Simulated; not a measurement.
The crystal is GaN (honeycomb multilayer).

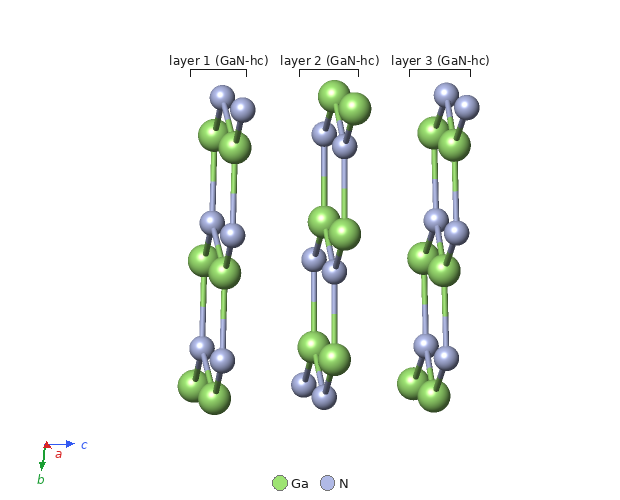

The structure (gallium green, nitrogen light blue). 2×3×1 cells are drawn.

The cell holds 6 atoms: 3 Ga and 3 N. Cell: a = 3.278 Å, b = 3.278 Å, c = 32.900 Å, α = 90.0°, β = 90.0°, γ = 120.0°. Regions: layer 1 (GaN-hc), 2 atoms (1 Ga and 1 N); layer 2 (GaN-hc), 2 atoms (1 Ga and 1 N); layer 3 (GaN-hc), 2 atoms (1 Ga and 1 N). Vacuum lies along c.

```xyz
6
Lattice="3.2778 0.0000 0.0000 -1.6389 2.8387 0.0000 0.0000 0.0000 32.9000" Properties=species:S:1:pos:R:3
Ga    0.0000    1.8925   14.0692
N     1.6389    0.9462   14.0189
Ga    1.6389    0.9462   16.4500
N     0.0000    1.8925   16.4500
Ga    0.0000    1.8925   18.8308
N     1.6389    0.9462   18.8811
```

The structure was relaxed with PBE-D3(BJ). The runs that relaxed it are not among those shown.

Gaps computed with an electronic-structure code without a self-energy: PBE 1.90 eV and PBE+SOC 1.90 eV.

**Question.** Estimate the G0W0@PBE gap with 6×6×1 mesh, 364 empty bands, screening to 65 eV, PAW set soft_1 files.

About 3.25 eV: on its mesh the run moves the gap from 1.91 eV by +1.35 eV, and the mesh misses the edges by 0.02 eV. Bands and cutoff are finite, so the gap is not at the basis limit. The miss can reach some tenths of an eV and take either sign; the mesh is an error of its own. The mesh in the plane is coarse for a sheet; gap and any exciton binding can still move on denser ones. The many-body steps are scalar-relativistic: spin-orbit coupling is not in them.

Measured cost of the runs behind these results (GaN, 6 atoms, k-mesh 6×6×1, cutoff 420 eV), all on 4 threads of Arm Neoverse V2, shared host:

| run | level | empty bands | screening cutoff | frequencies | wall time |
| --- | --- | --- | --- | --- | --- |
| SCF and bands | PBE | – | – | – | 5.2 s |
| G0W0 | PBE | 364 | 65 eV | contour deformation | 2.4 min |
| SCF and bands | PBE, spin-orbit | – | – | – | 25 s |

[Paths, hosts, dates, memory and timing lines, banners, echoed tables and standing remarks are left out of the program output.]

[Logs are printed without paths, hosts, clocks, repeated set-up lines and the standing remarks that a program may print on its own settings, such as how far it seeks lower states.]

[Runs of the session that timed out or met a known fault of the program may be left out.]

[Cells called generated may have been cut or substituted from an entry of the Crystallography Open Database or the Materials Project.]

[Hosts, paths, dates, database ids (printed as entryN), source tags and the programs' standing remarks are cut or masked in the printed files.]
